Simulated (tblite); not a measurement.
**C$_{3}$H$_{8}$SSi: molecular dynamics (part 2 of 3)**

Continued. System: C$_{3}$H$_{8}$SSi, SMILES C=C(C)S[SiH3]. Method: GFN2-xTB Langevin dynamics, gas phase (tblite 0.8.0). 

Geometry of the input (Å):
```
C  -0.5294  0.7715  0.9795
C  -0.7207  -0.0083  -0.0728
C  -2.0601  -0.5172  -0.4986
S  0.5768  -0.5706  -1.1489
Si 2.4294  -0.0464  -0.1990
H  -1.3623  1.0765  1.5906
H  0.4385  1.1345  1.2774
H  -2.0964  -1.6002  -0.3860
H  -2.2277  -0.2902  -1.5498
H  -2.8498  -0.0684  0.0984
H  2.5615  1.4055  -0.1525
H  3.3976  -0.6568  -1.0926
H  2.4382  -0.6295  1.1366
```

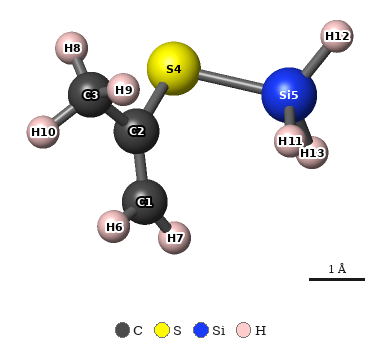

Figure 1. The geometry at step 21 of the log (ball-and-stick view, seen at a tilt; atoms are numbered from 1 in the order of the input).

## Trajectory as extended XYZ, continued
```
13
Properties=species:S:1:pos:R:3:forces:R:3 step=13 time_fs=325.0 energy=-420.09017 temperature=577.1
C    -1.1353   -0.2621    1.7790   -0.5750  -0.3625  -2.4916
C    -1.3520   -0.2632    0.4412    0.6664   0.5402   2.7518
C    -2.7135   -0.1934    0.0205   -2.2197  -0.1875  -2.2996
S    -0.1756   -0.5104   -0.7438    1.9740  -0.0572  -1.3984
Si    1.7407   -0.1357    0.2572   -2.0293   0.7509   2.5043
H    -2.0243   -0.4216    2.3382    0.1810   0.4089   0.9426
H    -0.1332   -0.3717    2.0383    0.8646  -0.2119   1.3025
H    -3.0397   -1.1824   -0.2051   -0.5021  -1.3199   0.3153
H    -3.0468    0.2621   -0.9187    1.0231   0.6993  -0.1567
H    -3.3273    0.2416    0.7504   -0.8432   0.3919   1.1828
H     1.3736    1.1297    1.0812    0.4769  -0.8247  -0.8455
H     2.8285   -0.0889   -0.5848    1.2499   0.1971  -1.5261
H     2.0984   -1.1169    1.3089   -0.2667  -0.0247  -0.2813
13
Properties=species:S:1:pos:R:3:forces:R:3 step=14 time_fs=350.0 energy=-420.07298 temperature=538.4
C    -1.0898   -0.3263    1.8965    0.9067  -0.0349  -1.8166
C    -1.4648   -0.2811    0.6120    0.2518  -0.1147  -0.7869
C    -2.8699   -0.0007    0.0726    1.1365   0.9807  -1.6247
S    -0.1846   -0.4677   -0.7681   -1.0883  -0.1134   1.5545
Si    1.6504   -0.1665    0.3363    0.6202  -0.8365  -2.9595
H    -1.6970    0.1682    2.5629   -1.4985   0.2831   1.5726
H    -0.1021   -0.5817    2.2943   -0.6125   0.1456  -0.5169
H    -3.3152   -0.7769   -0.5445   -0.0769  -1.0723   1.1796
H    -2.7884    0.6518   -0.8225    0.6495   0.6707   0.5684
H    -3.5609    0.5271    0.7198    0.1408  -0.5806   0.4253
H     1.9180    1.2166    0.4357    0.0076   0.9262   0.4066
H     2.5745   -0.6895   -0.8004   -0.6041   0.3995   0.9865
H     1.7504   -1.0534    1.4154    0.1671  -0.6536   1.0111
13
Properties=species:S:1:pos:R:3:forces:R:3 step=15 time_fs=375.0 energy=-420.09916 temperature=850.3
C    -1.1886   -0.4159    1.9559   -0.8176  -1.2236   4.5997
C    -1.3765   -0.2709    0.6864   -2.6515   0.5396   0.0362
C    -2.7061    0.0935    0.1361   -1.8542   2.9047   0.9041
S    -0.2936   -0.5044   -0.5381    1.7744  -0.2655  -2.9898
Si    1.5760   -0.2328    0.3376    1.8208  -1.3156  -0.1840
H    -2.0421   -0.5943    2.7274    1.0661   0.9604  -1.6435
H    -0.2711   -0.6120    2.5129    0.0070   0.0555  -0.8023
H    -3.1303   -0.4461   -0.6619   -0.2668  -1.6721  -0.3753
H    -2.7252    1.0935   -0.4032    0.8482  -0.4506   0.7720
H    -3.4562    0.2986    0.9683    0.7541  -0.7781  -0.9066
H     1.8897    1.0811    0.7708   -0.0361   0.8529   0.0942
H     2.5350   -0.8110   -0.6601   -0.5530   0.4879   0.2993
H     1.7415   -1.1256    1.4723   -0.0916  -0.0956   0.1961
13
Properties=species:S:1:pos:R:3:forces:R:3 step=16 time_fs=400.0 energy=-419.91772 temperature=674.5
C    -1.3559   -0.5154    2.2435    0.8628   0.3108   0.2009
C    -1.5689   -0.2571    0.9364    0.3519  -0.1344   0.4326
C    -2.8348    0.1079    0.2494   -1.3373   0.1399   0.1301
S    -0.3659   -0.6697   -0.4667   -0.3062  -0.1956   1.4512
Si    1.6031   -0.2608    0.3609   -2.1754   0.2555   2.7241
H    -1.8162   -0.3140    3.2816   -0.3278   0.0000  -2.4772
H    -0.3799   -0.9223    2.5043    0.0579  -0.0118  -0.3364
H    -2.9477   -0.5430   -0.6033    0.1653  -0.2494  -0.4359
H    -3.0807    1.1191   -0.1476    1.0070  -0.3866   0.5895
H    -3.6699   -0.1541    0.8936   -0.1721   0.1224   0.3639
H     1.1982    1.1335    0.6910    0.5398  -0.3100   0.3469
H     2.4598   -0.1701   -0.7046    1.4639  -0.2553  -1.6537
H     1.9004   -1.1176    1.6382   -0.1296   0.7145  -1.3360
13
Properties=species:S:1:pos:R:3:forces:R:3 step=17 time_fs=425.0 energy=-419.56857 temperature=569.2
C    -1.2935   -0.5145    2.2321    0.8000   0.2677  -0.7975
C    -1.5505   -0.5490    0.9082   -1.3774   1.2981   4.2434
C    -2.9084   -0.0340    0.5375   -0.4986  -0.6186  -2.8459
S    -0.4425   -0.8928   -0.2566    1.7475  -0.6921  -2.5905
Si    1.4773   -0.2169    0.3694   -0.3533   2.3323  -2.1143
H    -2.1037   -0.1963    2.7691   -2.0286   0.6121   1.4796
H    -0.4405   -0.4898    2.8925    0.5888  -0.7462  -0.9096
H    -3.1604   -0.5264   -0.4271    0.3731   0.5165  -0.2635
H    -2.9237    1.0590    0.3423    0.1581  -0.6845   0.3686
H    -3.7913   -0.3495    1.0498    0.0518   0.1164   1.4497
H     1.6030    1.0969    1.1698   -0.5358  -0.8110  -0.8881
H     2.1181   -0.4699   -1.0135   -0.5923   0.6738   0.7639
H     2.3476   -0.9962    1.0415    1.6668  -2.2646   2.1041
13
Properties=species:S:1:pos:R:3:forces:R:3 step=18 time_fs=450.0 energy=-420.28277 temperature=809.3
C    -1.2707   -0.4958    2.4867   -0.0595  -0.8586   0.1972
C    -1.5702   -0.5353    1.1939    0.0618  -0.6654  -0.2825
C    -2.9594   -0.1666    0.7217    0.7437  -1.0509  -1.4334
S    -0.4308   -1.1018   -0.2105   -0.8246   0.8180   1.0669
Si    1.4919   -0.1377    0.2688   -0.7501  -1.1121   0.5633
H    -2.0289   -0.2628    3.2300   -0.1105   0.2614  -0.4414
H    -0.4242   -0.9329    2.9978    0.4181   0.3447  -0.6181
H    -3.1705   -0.6721   -0.2572    0.3868   0.6209   0.6400
H    -2.9409    0.8898    0.5976   -0.3705   0.8237  -0.3039
H    -3.7752   -0.4671    1.3515    0.0479  -0.0413   0.6941
H     0.9279    0.8931    1.1248    0.3393   0.2158   0.1185
H     2.1273    0.4711   -0.9461   -0.2328  -0.6262   0.6560
H     1.9204   -1.3573    1.1449    0.3502   1.2699  -0.8567
13
Properties=species:S:1:pos:R:3:forces:R:3 step=19 time_fs=475.0 energy=-420.25295 temperature=724.5
C    -1.0627   -0.5754    2.4719    0.2304   1.0985   3.6725
C    -1.4355   -0.6165    1.2324   -1.6461  -0.2447  -1.2148
C    -2.8120   -0.2713    0.7616   -0.9758   0.3260   2.0805
S    -0.4658   -1.1831   -0.0710    1.9877  -0.0963  -0.6526
Si    1.4784   -0.1011    0.1991   -0.0166  -0.9289   0.2725
H    -1.5812   -0.1254    3.4523    0.6377  -1.0804  -2.6024
H    -0.0579   -0.8681    2.6788    0.5185  -0.1308   0.3452
H    -3.1998   -0.6353   -0.1837    0.7131   0.3167  -0.1317
H    -2.8172    0.8193    0.9197   -0.6644  -0.2604  -0.7117
H    -3.4879   -0.7071    1.5378    0.1045   0.4430  -0.4815
H     1.2611    0.9355    1.1765   -0.2069   0.2021   0.1794
H     1.6008    0.3608   -1.1449    0.1711   0.2470  -0.5626
H     2.7326   -0.8345    0.6164   -0.8533   0.1083  -0.1927
13
Properties=species:S:1:pos:R:3:forces:R:3 step=20 time_fs=500.0 energy=-420.22554 temperature=716.3
C    -0.7965   -0.6201    2.4736   -1.8259   0.4142   1.4201
C    -1.4374   -0.7173    1.3081    0.8158   0.1472  -0.7533
C    -2.8275   -0.2757    0.8047    0.7980  -1.4334   2.6876
S    -0.3458   -1.2806   -0.0773   -1.8690  -0.4597   0.1890
Si    1.3136   -0.0418    0.1260   -0.1661   2.1565  -2.0534
H    -1.3785   -0.1655    3.3757    1.1021  -0.8948  -1.5041
H     0.1804   -1.0741    2.7115   -0.8198   0.5746  -0.3865
H    -3.0200   -0.7466   -0.1160    0.1533   0.1134  -1.3922
H    -2.8467    0.8013    0.8410   -0.4139   0.0590  -0.2264
H    -3.6023   -0.7733    1.4578    0.6697   0.9947  -0.1110
H     1.1666    1.0001    1.0920   -0.1960   0.3275   0.3766
H     1.6100    0.5911   -1.2629   -0.2815  -0.5469   1.1372
H     2.2159   -1.0180    0.4484    2.0333  -1.4526   0.6162
13
Properties=species:S:1:pos:R:3:forces:R:3 step=21 time_fs=525.0 energy=-420.20171 temperature=472.5
C    -0.8365   -0.6569    2.4986    1.5677  -0.4874   0.2499
C    -1.3330   -0.7028    1.2965    0.4665  -0.2620  -1.0350
C    -2.7372   -0.3132    0.9329    0.6595  -2.1512   1.9973
S    -0.4337   -1.3504   -0.0648    1.0686   0.1955  -0.9460
Si    1.2258    0.0538   -0.0517    0.0387   0.5488   1.8274
H    -1.5710   -0.3516    3.1241   -1.6068   1.0559   2.6125
H     0.1276   -0.8947    2.9510   -0.3908  -0.0374  -0.8279
H    -2.9250   -1.0052    0.1439   -0.8584   0.3736  -0.9828
H    -2.7521    0.7259    0.7822   -0.5031   0.9602  -0.6085
H    -3.3467   -0.6409    1.8044   -0.0881   0.6515  -0.5872
H     0.7548    1.1653    0.8627    0.0576  -0.5565  -0.3748
H     1.4486    0.8081   -1.2578    0.1187  -0.3837  -0.4992
H     2.3588   -0.5084    0.7784   -0.5302   0.0926  -0.8258
13
Properties=species:S:1:pos:R:3:forces:R:3 step=22 time_fs=550.0 energy=-420.02696 temperature=591.9
C    -0.8303   -0.6650    2.5986   -1.5845   1.4418  -0.3959
C    -1.3611   -0.7418    1.3846    1.2235   0.0062  -0.0993
C    -2.7066   -0.3263    0.9698   -0.1926  -1.3410   0.9139
S    -0.4086   -1.3153   -0.0886   -0.9094  -0.5735   1.2467
Si    1.0621    0.1826   -0.1964    0.3889   0.0462  -0.9748
H    -1.3235   -0.0988    3.4251    0.3323  -0.9270  -0.7833
H     0.1790   -0.8512    2.6671    1.8041  -0.6582   0.7037
H    -3.0346   -1.3002    0.4672   -0.5459   1.8917   0.3051
H    -2.5713    0.5574    0.3389   -0.6868  -0.4749  -0.0910
H    -3.2146   -0.1011    1.9451   -0.2738  -0.1087  -1.3039
H     0.4960    1.2576    0.7055    0.7402  -0.5905  -0.7102
H     1.0404    0.1213   -1.6918   -0.1719   0.8837   0.3190
H     2.3792   -0.4970   -0.1706   -0.1242   0.4040   0.8702
13
Properties=species:S:1:pos:R:3:forces:R:3 step=23 time_fs=575.0 energy=-419.92251 temperature=712.7
C    -0.8476   -0.7327    2.5626    0.8770  -1.1426   1.1436
C    -1.3509   -0.7914    1.3514   -1.4337   0.3618   0.7127
C    -2.7538   -0.4084    1.0025    1.0562  -0.4591  -1.6591
S    -0.4516   -1.3353   -0.0130    1.6319  -0.3299  -1.6361
Si    1.0375    0.2538   -0.4607   -0.6850   0.0608   0.3573
H    -1.3934   -0.4837    3.5186    0.8231  -0.2494  -1.4707
H     0.1316   -1.2445    2.5620   -0.3268   0.8497   0.9874
H    -3.4255   -1.3034    1.0066    0.4257   1.0755   0.1583
H    -2.5795   -0.0602   -0.0560   -1.2400   0.0218   0.9308
H    -2.9480    0.3840    1.6857   -1.1308   0.3938   0.1656
H     0.7382    1.1779    0.5637   -0.4271   0.7012   1.2859
H     0.8075    1.2620   -1.5142    0.1157  -0.8794  -0.4763
H     2.3262   -0.2016   -0.0019    0.3139  -0.4042  -0.4992
13
Properties=species:S:1:pos:R:3:forces:R:3 step=24 time_fs=600.0 energy=-419.71601 temperature=566.9
C    -0.9626   -0.9310    2.6311    0.6522   0.1251  -1.1989
C    -1.3695   -0.7497    1.3648   -2.2457  -0.9629   0.4956
C    -3.0710   -0.4627    1.0988    4.5300  -0.4989   1.2890
S    -0.3723   -1.3583   -0.0657   -0.7620   0.3711   1.0777
Si    0.9424    0.2921   -0.5678   -0.5036  -0.4964   1.1901
H    -1.7099   -0.8030    3.3683   -0.3340   0.2838   0.7563
H     0.0596   -1.1687    3.0190   -1.0614   0.2185  -0.8496
H    -3.6283   -1.3233    1.4124    0.0014  -0.1213   0.3771
H    -3.0481   -0.4166    0.0610   -0.5294   0.4899  -1.6095
H    -3.3040    0.4586    1.6237   -0.0798  -0.2644  -0.2167
H     0.9112    1.0059    0.7435    0.2105  -0.0255  -0.8381
H     0.1949    0.6114   -1.7329   -0.2892   0.9510  -0.6773
H     2.1716   -0.2724   -1.0661    0.4111  -0.0702   0.2042
13
Properties=species:S:1:pos:R:3:forces:R:3 step=25 time_fs=625.0 energy=-419.93579 temperature=650.8
C    -1.1195   -0.9750    2.5686    2.5794   0.0674   2.3417
C    -1.4453   -0.9140    1.3331   -3.3676   1.4548  -1.2512
C    -2.9688   -0.4931    1.1347    2.7911  -1.8775  -0.1425
S    -0.3644   -1.3127    0.0481    0.5221  -0.3990  -1.2957
Si    0.7499    0.4047   -0.6793    0.8378   0.7879   1.1773
H    -1.5696   -0.6109    3.4379   -1.6464   0.2089   0.6001
H    -0.1236   -1.1760    2.8628    1.2273  -0.6042  -0.1124
H    -3.4633   -1.2742    1.6744   -0.7129  -0.1445   0.3795
H    -3.1845   -0.6518    0.1048   -0.5116   0.8408  -0.6467
H    -3.0389    0.4367    1.6413   -0.5926   0.7405  -0.3863
H     1.0888    1.2610    0.5635   -0.1996  -0.7848  -0.7596
H     0.1130    1.4699   -1.5061    0.0468  -0.7874  -0.0016
H     2.0014   -0.3084   -1.1437   -0.9739   0.4972   0.0974
13
Properties=species:S:1:pos:R:3:forces:R:3 step=26 time_fs=650.0 energy=-420.08621 temperature=731.6
C    -1.1020   -1.0558    2.6940    1.4466  -0.9855  -0.2281
C    -1.6082   -0.8065    1.5093    1.7088  -1.2065  -0.8243
C    -2.8875   -0.4025    0.9685   -1.1679  -0.7033  -0.0411
S    -0.4352   -1.2589    0.0568   -0.1108   0.5501   0.5801
Si    0.6153    0.4793   -0.7441   -0.9355  -0.8386  -0.7724
H    -1.4814   -1.1228    3.7044   -0.3859   0.4399  -0.4906
H    -0.0837   -1.4550    2.5646   -0.3104   0.3163   0.8062
H    -3.7329   -1.0539    1.4134    1.1011   1.2217  -0.6495
H    -2.7978   -0.6232   -0.1425   -0.7997   0.9785   1.3535
H    -2.9124    0.6346    1.3407   -1.0143  -0.1593  -0.9515
H     1.3002    1.1175    0.3097    0.5056   0.4459   0.7730
H    -0.3130    1.3743   -1.4392   -0.0796  -0.0007   0.2076
H     1.4283   -0.1209   -1.7984    0.0421  -0.0586   0.2371
13
Properties=species:S:1:pos:R:3:forces:R:3 step=27 time_fs=675.0 energy=-419.97311 temperature=585.2
C    -1.1096   -1.1510    2.6663   -1.9029   0.2859  -1.2827
C    -1.4887   -0.7602    1.4087    0.6461  -0.7943   2.0676
C    -2.7642   -0.1364    0.8972    0.6482   0.6919   1.7532
S    -0.4758   -1.1944    0.1340    2.4000  -1.4246  -2.3734
Si    0.5353    0.4594   -0.8285   -0.1822   0.7626   1.3589
H    -1.9628   -0.8841    3.3003    0.8636  -0.5086   0.8101
H    -0.2790   -1.8456    2.9885   -1.1677   1.4817  -0.6933
H    -3.5668   -0.5721    1.5280    0.0495   0.5266  -0.7861
H    -2.8519   -0.3636   -0.1952   -0.1952   0.6070   1.2406
H    -2.5952    0.9543    1.2047   -0.9039  -1.0909  -1.0381
H     1.5772    1.0294    0.1336   -0.7820  -0.3415  -0.6774
H    -0.5988    1.3317   -1.1410    0.2118   0.2322   0.0922
H     1.0836   -0.0160   -2.0486    0.3149  -0.4279  -0.4716
13
Properties=species:S:1:pos:R:3:forces:R:3 step=28 time_fs=700.0 energy=-420.15389 temperature=539.5
C    -1.1409   -1.0696    2.6131   -2.7356   1.6346   0.1316
C    -1.5397   -0.7311    1.4103    0.9157   1.2816  -2.4420
C    -2.7120    0.2366    0.9846    2.9010  -3.1096  -0.7082
S    -0.3905   -1.2727    0.0462   -0.9426   0.5542   0.2948
Si    0.3968    0.5105   -0.8688    1.5550   0.1569   0.4883
H    -1.9002   -0.7483    3.3226    0.5662  -0.3091   0.7368
H    -0.2143   -1.4156    2.8954    1.1924  -1.0434   0.3454
H    -3.3636    0.1297    1.7547   -2.2399   0.0940   1.9196
H    -3.0857   -0.1457    0.0576   -0.4575  -0.1223  -0.4564
H    -2.3790    1.2171    0.8479    0.6673   1.2879  -0.0099
H     1.5726    0.8943    0.0845   -0.8843  -0.2793  -0.7845
H    -0.3794    1.7781   -0.9165   -0.0232  -0.7188  -0.1683
H     0.9790   -0.1215   -2.1100   -0.5144   0.5732   0.6527
```

Time and hardware: the tblite run behind this (13 atoms in its input) needed 34 s of wall time on one thread (processor not recorded).
